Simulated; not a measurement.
```xyz
4

K     0.5489    1.3049   -1.2361
N     1.2184   -1.1177   -1.3897
P    -0.1562   -1.6752   -1.7906
H    -1.1677   -0.4187   -1.8698
```

Geometry: r2SCAN-D4/def2-TZVP.

All numbers below come from isolated molecule in a Gaussian basis; Kohn-Sham density functional theory, functional PBE0.

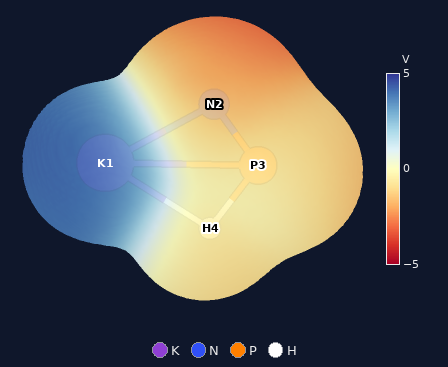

HKNP. The electrostatic potential painted on the density surface at 0.002 e/bohr³, seen across its widest extent; red is negative and blue positive.

Describe the electrostatic potential map.

Answer. The most negative region (about −2.8 V) lies over N2, the most positive (about +4.2 V) over K1. N2 is a likely acceptor of a hydrogen bond.

How polar is the molecule by this calculation?

Answer. Its dipole moment is 8.66 D.

Run time: the run behind this (4 atoms in its input) took 2.3 s of wall time on 2 threads of Intel Xeon at 2.7 GHz. The host was shared, so the time is rough. The program was a development build.
